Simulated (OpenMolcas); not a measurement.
# Multiconfigurational calculation, with input and output: Ce³⁺ complex

Ce³⁺ with 6 ligands (Br; octahedron, 2.765 Å), embedded in Cs2NaYBr6 by model potentials and point charges, whose field is part of the energies. Computed at this level: state-averaged CASSCF, active space 1 electron in the shell 4f, basis ANO-RCC-VDZP on the metal and ANO-RCC-VDZP on the ligands, DKH2 scalar Hamiltonian, spin-orbit coupling by RASSI with atomic mean-field integrals (OpenMolcas).

## Input
```
&GATEWAY
Basis set
Ce.ANO-RCC-VDZP.
Ce1 0.0 0.0 0.0 Angstrom
End of basis
Basis set
Br.ANO-RCC-VDZP.
L1 2.765000 0.000000 0.000000 Angstrom
L2 0.000000 2.765000 0.000000 Angstrom
L3 0.000000 0.000000 2.765000 Angstrom
End of basis
Basis set
Cs.EMB-AIMP.Al-Abdalla.0s.0s.ECP.Cs2NaYBr6.
PseudoCharge
* 4 symmetry-unique lattice sites within 7.6 angstrom
End of basis
Basis set
Na.EMB-AIMP.Al-Abdalla.0s.0s.ECP.Cs2NaYBr6.
PseudoCharge
* 3 symmetry-unique lattice sites within 7.6 angstrom
End of basis
Basis set
Br.EMB-AIMP.Al-Abdalla.0s.0s.ECP.Cs2NaYBr6.
PseudoCharge
* 12 symmetry-unique lattice sites within 7.6 angstrom
End of basis
Symmetry
XYZ
AngMom=0.0 0.0 0.0
AMFI
RICD
XField
1570 Angstrom 0
* Evjen-weighted lattice charges
&SEWARD
&RASSCF
FileOrb=start.orb
Symmetry=2
Spin=2
nActEl=1 0 0
Inactive=69 66
Ras2=0 7
CIRoot=7 7 1
SDav=7
CIMx=300
Iter=150 100
PrWF=0.3
OrbListing=Nothing
MaxOrb=0
LevShft=1.0
>>> COPY $Project.JobIph JOB001
&RASSI
NrOfJobIphs=1 7
1 2 3 4 5 6 7
IphNames
JOB001
EJob
SpinOrbit
DIPRint=1.0
SOCoupling=1000.0
Subsets=2
Property=9
'ANGMOM' 1 'ANGMOM' 2 'ANGMOM' 3 'MLTPL  1' 1 'MLTPL  1' 2 'MLTPL  1' 3
'AMFI' 1 'AMFI' 2 'AMFI' 3
SOProperty=3
'ANGMOM' 1 'ANGMOM' 2 'ANGMOM' 3
```

The file start.orb holds starting orbitals from an earlier step. A driver script formed the levels outside the program, from RASSI's spin-orbit matrix and the active-space energies, averaged over the components of each term or state.

Launched with:
```bash
OMP_NUM_THREADS=1 MOLCAS_MEM=2457 MOLCAS_PROJECT=a pymolcas a.inp > a.log  # once for each step of the input, in one work folder
```

## Log (extracts)
```
--- SEWARD ---
Basis set label: CE.ANO-RCC...7S6P4D2F1G.

      Electronic valence basis set:
      ------------------
      Associated Effective Charge  58.000000 au
      Associated Actual Charge     58.000000 au
      Nuclear Model: Point charge

      Shell  nPrim  nBasis  Cartesian Spherical Contaminant
         s      25       7        X
         p      22       6        X
         d      15       4                 X
         f      11       2                 X
         g       4       1                 X
                  Relativistic Douglas-Kroll-Hess integrals:
                    - DKH order of Hamiltonian: 2
                    - DKH order of Properties : 0
                  Atomic mean-field integrals
--- RASSCF ---
Wave function specifications:
      -----------------------------

      Number of closed shell electrons         270
      Number of electrons in active shells       1
      Max number of holes in RAS1 space          0
      Max nr of electrons in RAS3 space          0
      Number of inactive orbitals              135
      Number of active orbitals                  7
      Number of secondary orbitals              88
      Spin quantum number                      0.5
      State symmetry                             2
Orbital specifications:
      -----------------------

      Symmetry species                           1   2
                                                ag  au
      Frozen orbitals                            0   0
      Inactive orbitals                         69  66
      Active orbitals                            0   7
      RAS1 orbitals                              0   0
      RAS2 orbitals                              0   7
      RAS3 orbitals                              0   0
      Secondary orbitals                        48  40
      Deleted orbitals                           0   0
      Number of basis functions                117 113
      Number of CSFs                             7
      Number of root(s) required                 7
      Iter CI   SX   CI       RASSCF       Energy    max ROT     max BLB   max BLB  Level Ln srch  Step   QN
          iter iter root      energy       change     param      element    value   shift minimum  type update
 Nr of preliminary CI iterations:   1
      Total energies have been shifted. Add               -24000.00 au
        1   1   16    0  -480.01596507    0.00E+00   8.65E-02   64  72 1  2.39E-01*  0.65   0.00    SX    NO
        2   1   14    0  -480.34499397   -3.29E-01* -4.49E-02   64  72 1  1.36E-01*  0.82   0.00    SX    NO
        3   1   14    0  -480.40778444   -6.28E-02*  2.44E-02   64  72 1  7.67E-02*  0.86   0.00    SX    NO
        4   1   13    0  -480.42631291   -1.85E-02* -1.40E-02   64  72 1  4.48E-02*  0.88   0.00    SX    NO
        5   1   13    0  -480.43292153   -6.61E-03*  1.90E-02   64  72 1  2.70E-02*  0.89   2.50    LS   YES
        6   1   13    0  -480.43678293   -3.86E-03* -3.00E-03   19  84 2  5.32E-03*  0.90   1.15    QN   YES
        7   1   11    0  -480.43714445   -3.62E-04* -1.58E-03   22  90 1  2.26E-03*  0.90   1.53    LS   YES
        8   1   11    0  -480.43719336   -4.89E-05* -9.15E-04   55  72 1  2.01E-03*  0.90   1.00    QN   YES
        9   1   10    0  -480.43723580   -4.24E-05*  4.65E-04   55  72 1  7.41E-04*  0.90   1.51    LS   YES
       10   1   10    0  -480.43724122   -5.42E-06* -3.12E-04   46  71 1 -7.31E-04*  0.90   1.00    QN   YES
       11   1    9    0  -480.43724554   -4.32E-06*  2.78E-04   46  71 1 -4.06E-04*  0.90   1.89    LS   YES
       12   1    9    0  -480.43724675   -1.22E-06*  9.83E-05   64  72 1 -2.91E-04*  0.90   1.01    QN   YES
       13   1    8    0  -480.43724729   -5.35E-07*  9.67E-05   64  72 1 -1.81E-04*  0.90   1.98    LS   YES
       14   1    8    0  -480.43724745   -1.59E-07* -3.65E-05    7  84 2 -1.82E-04*  0.90   0.93    QN   YES
       15   1    7    0  -480.43724753   -7.87E-08*  2.57E-05   64  72 1 -3.71E-05   0.90   1.71    LS   YES
       16   1    7    0  -480.43724754   -1.44E-08*  1.75E-05    9  90 1  6.65E-05   0.90   0.99    QN   YES
       17   1    7    0  -480.43724755   -1.09E-08*  2.63E-05    9  90 1  1.93E-05   0.90   2.50    LS   YES
       18   1    7    0  -480.43724755    3.07E-09  -1.20E-05    9  86 2 -5.22E-05   0.90   0.41    QN   YES
      Convergence after 18 iterations
       19   1    7    0  -480.43724756   -6.37E-09  -1.20E-05    9  90 1 -1.90E-05   0.90   0.41    QN   YES
      Natural orbitals and occupation numbers for root  1
      sym 2:   0.000000   1.000000   0.000000   0.000000   0.000000  -0.000000   0.000000
      Natural orbitals and occupation numbers for root  2
      sym 2:   0.000000  -0.000000   1.000000   0.000000   0.000000   0.000000   0.000000
      Natural orbitals and occupation numbers for root  3
      sym 2:  -0.000000   0.000000   1.000000   0.000000   0.000000   0.000000   0.000000
::    RASSCF root number  1 Total energy: -24480.43978733
::    RASSCF root number  2 Total energy: -24480.43836389
::    RASSCF root number  3 Total energy: -24480.43836389
::    RASSCF root number  4 Total energy: -24480.43836389
::    RASSCF root number  5 Total energy: -24480.43528463
::    RASSCF root number  6 Total energy: -24480.43528463
::    RASSCF root number  7 Total energy: -24480.43528463
--- RASSI ---
SPIN-FREE ENERGIES:
  (Shifted by EMIN (a.u.) =     -24480.4397873277)

 SF State       Relative EMIN(au)   Rel lowest level(eV)    D:o, cm**(-1)

     1             0.0000000000        0.0000000000              0.0000
     2             0.0014234364        0.0387336787            312.4082
     3             0.0014234364        0.0387336787            312.4082
     4             0.0014234364        0.0387336787            312.4082
     5             0.0045026978        0.1225246489            988.2279
     6             0.0045026978        0.1225246489            988.2279
     7             0.0045026978        0.1225246489            988.2279
     Dipole printing threshold changed to   1.00000000E+00
Eigenvalues of complex Hamiltonian:
   -----------------------------------
  (Shifted by EMIN (a.u.) =     -24480.4397873277)

 SO State       Relative EMIN(au)   Rel lowest level(eV)    D:o, cm**(-1)

     1            -0.0053134628        0.0000000000              0.0000
     2            -0.0053134628        0.0000000000              0.0000
     3            -0.0028695719        0.0665016570            536.3720
     4            -0.0028695719        0.0665016570            536.3720
     5            -0.0028695718        0.0665016603            536.3721
     6            -0.0028695718        0.0665016603            536.3721
     7             0.0052330704        0.2869857868           2314.6965
     8             0.0052330704        0.2869857868           2314.6965
     9             0.0073287185        0.3440112760           2774.6381
    10             0.0073287185        0.3440112760           2774.6381
    11             0.0073287186        0.3440112792           2774.6381
    12             0.0073287186        0.3440112792           2774.6381
    13             0.0089405018        0.3878701355           3128.3836
    14             0.0089405018        0.3878701355           3128.3836
Weights of the five most important spin-orbit-free states for each spin-orbit state.

 SO State  Total energy (au)           Spin-free states, spin, and weights
 -------------------------------------------------------------------------------------------------------
    1        -0.005313       1 0.5  0.4962    2 0.5  0.1679    3 0.5  0.1679    4 0.5  0.1679    6 0.5  0.0000
    2        -0.005313       1 0.5  0.4962    2 0.5  0.1679    3 0.5  0.1679    4 0.5  0.1679    6 0.5  0.0000
    3        -0.002870       4 0.5  0.3326    5 0.5  0.2734    6 0.5  0.2176    3 0.5  0.0978    2 0.5  0.0750
    4        -0.002870       4 0.5  0.3326    5 0.5  0.2734    6 0.5  0.2176    3 0.5  0.0978    2 0.5  0.0750
    5        -0.002870       7 0.5  0.3261    2 0.5  0.2619    3 0.5  0.2391    6 0.5  0.1121    5 0.5  0.0564
    6        -0.002870       7 0.5  0.3261    2 0.5  0.2619    3 0.5  0.2391    6 0.5  0.1121    5 0.5  0.0564
    7         0.005233       1 0.5  0.5038    4 0.5  0.1654    3 0.5  0.1654    2 0.5  0.1654    6 0.5  0.0000
    8         0.005233       1 0.5  0.5038    4 0.5  0.1654    3 0.5  0.1654    2 0.5  0.1654    6 0.5  0.0000
    9         0.007329       7 0.5  0.3364    2 0.5  0.2510    3 0.5  0.2426    6 0.5  0.0941    5 0.5  0.0748
   10         0.007329       7 0.5  0.3364    2 0.5  0.2510    3 0.5  0.2426    6 0.5  0.0941    5 0.5  0.0748
   11         0.007329       4 0.5  0.3287    5 0.5  0.2620    6 0.5  0.2428    3 0.5  0.0872    2 0.5  0.0788
   12         0.007329       4 0.5  0.3287    5 0.5  0.2621    6 0.5  0.2427    3 0.5  0.0872    2 0.5  0.0788
```

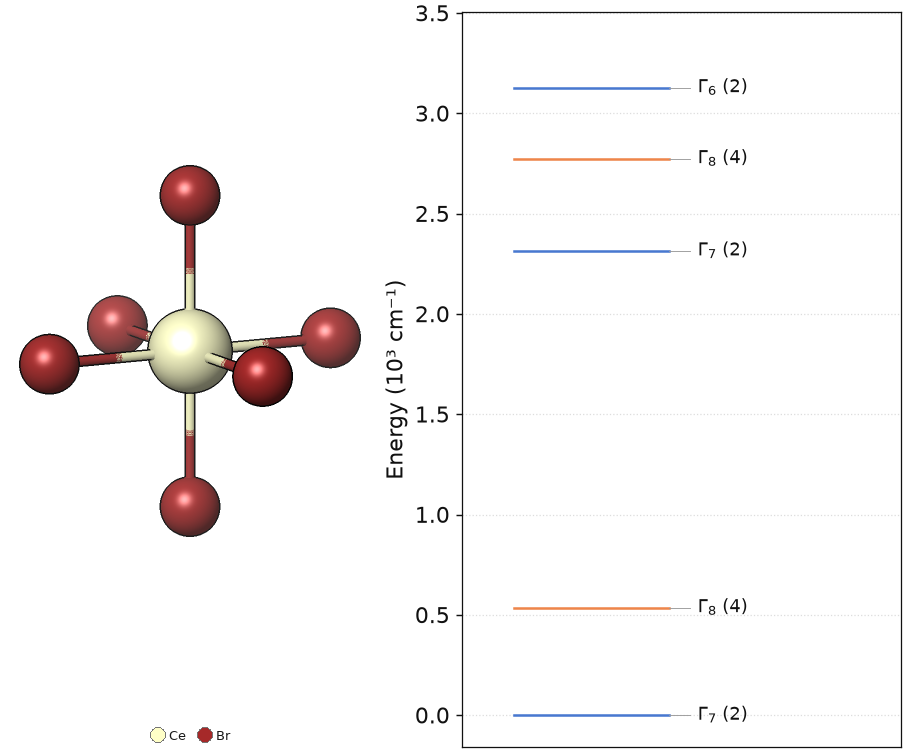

Ce³⁺ (4f) as a dopant in Cs₂NaYBr₆, a cluster with its 6 nearest Br⁻ at 2.765 Å (octahedron) embedded in model potentials and point charges; the geometry was set, not optimised, and its levels. Labels give the representation in O, Td, D4 or D3 as the site allows (double group for half-integer spin) where it could be assigned and, in brackets, the degeneracy; spin-free states, where drawn, share the zero of the spin-orbit levels. The ground level is Γ₇, a Kramers doublet, 100 % from states of spin multiplicity 2, effective J = 2.52, with |mJ| = 3/2 the largest share (83 %). Its principal g values are 1.31, 1.31 and 1.31, isotropic. The next level lies at 536 cm⁻¹ (Γ₈). The lowest J multiplet spreads over 536 cm⁻¹. The active orbitals hold 99 to 100 % metal character (Löwdin), and the Mulliken charge of the metal is +1.47.

## Summary

| quantity | value |
| --- | --- |
| outcome | converged |
| energy of the lowest spin-free term | −24480.43979 hartree |
| energy of the lowest spin-orbit level | −24480.44510 hartree |
| largest spread among components of a term | 0.0 cm⁻¹ |
| hardware | 1 thread of Arm Neoverse V1, 24 GiB of memory available, shared host |
| wall time | 61 s |
| peak memory | 0.6 GiB |

## Remarks

To bear in mind: covalent bonds, ligand orbitals missing from the active space; the geometry is set by hand, with no relaxation.
